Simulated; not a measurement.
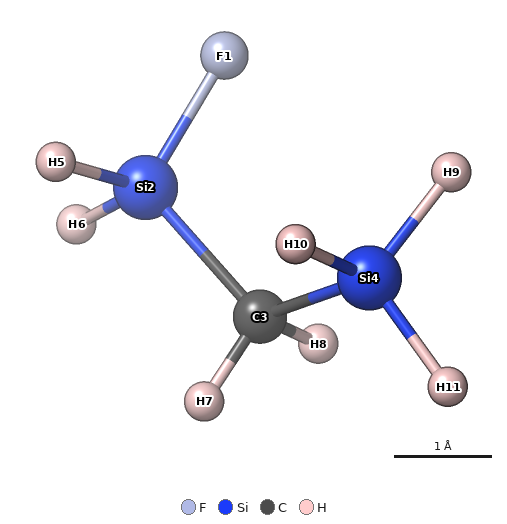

Figure 1. The input geometry (ball-and-stick view, seen at a tilt; atoms are numbered from 1 in the order of the input). Bond lengths as drawn: C–H 1.08 Å, C–Si 1.86 Å, F–Si 1.62 Å and H–Si 1.42 Å.

Frequency calculation, with input and output: CH$_{7}$FSi$_{2}$

The run: frequency calculation of CH$_{7}$FSi$_{2}$, SMILES F[SiH2]C[SiH3]. Method and program: HF/STO-3G, RHF.

The geometry was optimised with HF/STO-3G. Figures and captions count atoms from 1; the log counts them from 0 in places.

The input:
```yaml
crystal:
  periodic: [false, false, false]
  atoms:
    - {symbol: F, position_ang: [-1.680619, 1.670864, 0.270243]}
    - {symbol: Si, position_ang: [-0.088921, 1.503802, 0.536595]}
    - {symbol: C, position_ang: [0.356252, -0.298412, 0.578754]}
    - {symbol: Si, position_ang: [-0.141358, -1.307176, -0.906198]}
    - {symbol: H, position_ang: [0.613300, 2.163793, -0.512210]}
    - {symbol: H, position_ang: [0.230753, 2.131957, 1.774437]}
    - {symbol: H, position_ang: [1.427936, -0.374126, 0.704305]}
    - {symbol: H, position_ang: [-0.077766, -0.746039, 1.462391]}
    - {symbol: H, position_ang: [-1.556448, -1.311175, -1.051291]}
    - {symbol: H, position_ang: [0.433974, -0.756858, -2.085534]}
    - {symbol: H, position_ang: [0.308196, -2.649630, -0.763392]}
basis:
  gaussian: {orbitals: STO-3G}
hamiltonian: {xc: hf}
phonons: {temperatures: {t_min: 298.15, t_max: 298.15, t_step: 1}}
```

Machine: 1 thread of Arm Neoverse V2, 24 GiB of memory available, shared host.

Run as:
```bash
dft run job.yaml --threads 1 --pin off --max-ram 3480MiB --events-out events.jsonl --progress --plain --runs-dir runs
```

The program's output:
```
Functional definition: HF
  name "HF"
  exchange = exact_x
  correlation = 0
479 factors; integrals over basis functions are off by at most 1.2e-5 eV
mean field evaluation 1: about -19339.3796 eV, gradient 1.8e1 eV
mean field evaluation 2: about -19339.4525 eV, gradient 1.8e1 eV
mean field evaluation 4: about -19341.0795 eV, gradient 1.1e0 eV
mean field evaluation 8: about -19341.0862 eV, gradient 1.5e-2 eV
mean field -19341.08619726 eV, -710.7718078901 hartree, gradient 2.1e-5 eV, S^2 0.000000; 0 other end points of the search recorded, 0 dependent functions left out
the calculation of the forces begins
reference -19341.08619726 eV, -710.7718078901 hartree; 25, 25 occupied and 10, 10 virtual orbitals, 479 factors
these checks for a lower state are left out or cut short: stability, starts, cluster_reference, orbital_swaps, neighbouring_geometries, increment
479 factors; integrals over basis functions are off by at most 1.2e-5 eV
mean field evaluation 16: about -19341.0861 eV, gradient 1.4e-6 eV
mean field -19341.08607389 eV, -710.7718033565 hartree, gradient 1.5e-6 eV, S^2 0.000000; 0 other end points of the search recorded, 0 dependent functions left out
[... from here on the field's lines of each further geometry are left out, up to the last ...]
the calculation of the forces begins
reference -19341.08618777 eV, -710.7718075415 hartree; 25, 25 occupied and 10, 10 virtual orbitals, 479 factors
these checks for a lower state are left out or cut short: stability, starts, cluster_reference, orbital_swaps, neighbouring_geometries, increment
479 factors; integrals over basis functions are off by at most 1.2e-5 eV
mean field -19341.08618403 eV, -710.7718074040 hartree, gradient 1.5e-6 eV, S^2 0.000000; 0 other end points of the search recorded, 0 dependent functions left out
the calculation of the forces begins
reference -19341.08618403 eV, -710.7718074040 hartree; 25, 25 occupied and 10, 10 virtual orbitals, 479 factors
Total energy: -19341.08619726 eV, -710.7718078901 hartree
Atom 0 at    -1.680619     1.670864     0.270243 Å, force    -0.000737     0.000181    -0.000139 eV/Å
Atom 1 at    -0.088921     1.503802     0.536595 Å, force     0.000713    -0.000958     0.000317 eV/Å
Atom 2 at     0.356252    -0.298412     0.578754 Å, force     0.000848    -0.000069    -0.000269 eV/Å
Atom 3 at    -0.141358    -1.307176    -0.906198 Å, force    -0.000598     0.000918    -0.000056 eV/Å
Atom 4 at     0.613300     2.163793    -0.512210 Å, force     0.000032    -0.000241    -0.000345 eV/Å
Atom 5 at     0.230753     2.131957     1.774437 Å, force    -0.000059     0.000063     0.000129 eV/Å
Atom 6 at     1.427936    -0.374126     0.704305 Å, force     0.000123     0.000208     0.000523 eV/Å
Atom 7 at    -0.077766    -0.746039     1.462391 Å, force    -0.000173     0.000133     0.000217 eV/Å
Atom 8 at    -1.556448    -1.311175    -1.051291 Å, force    -0.001011    -0.000004    -0.000340 eV/Å
Atom 9 at     0.433974    -0.756858    -2.085534 Å, force     0.000189     0.000611    -0.000788 eV/Å
Atom 10 at     0.308196    -2.649630    -0.763392 Å, force     0.000672    -0.000840     0.000753 eV/Å
Dipole moment:     0.233020    -0.062168     0.074114 e Å
Vibrations: 48.97 122.39 182.06 333.08 634.45 671.38 712.19 873.05 906.54 949.77 992.96 1017.46 1137.39 1199.18 1239.94 1242.02 1243.81 1349.04 1460.99 1835.85 2865.94 2868.94 2897.29 2915.43 2918.66 3601.53 3715.25 cm⁻¹, zero-point energy 2.475690 eV
```

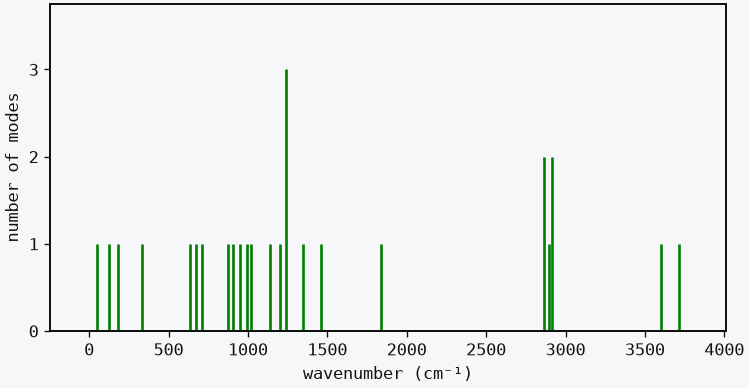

Figure 2. Harmonic vibrational wavenumbers from the force constants; neighbouring modes closer than 17 cm⁻¹ are counted in one stick. 27 modes from 49 to 3715 cm⁻¹, none imaginary.

Key numbers:

| quantity | value |
| --- | --- |
| outcome | converged |
| total energy | −710.771808 hartree |
| basis functions | 35 |
| largest force | 0.001 eV/Å |
| zero-point energy | 0.090980 hartree |
| dipole moment | 1.21 D |
| wavenumbers, lowest and highest | 49 and 3715 cm⁻¹ |
| wall time | 32 s |
| peak memory | 0.083 GiB |
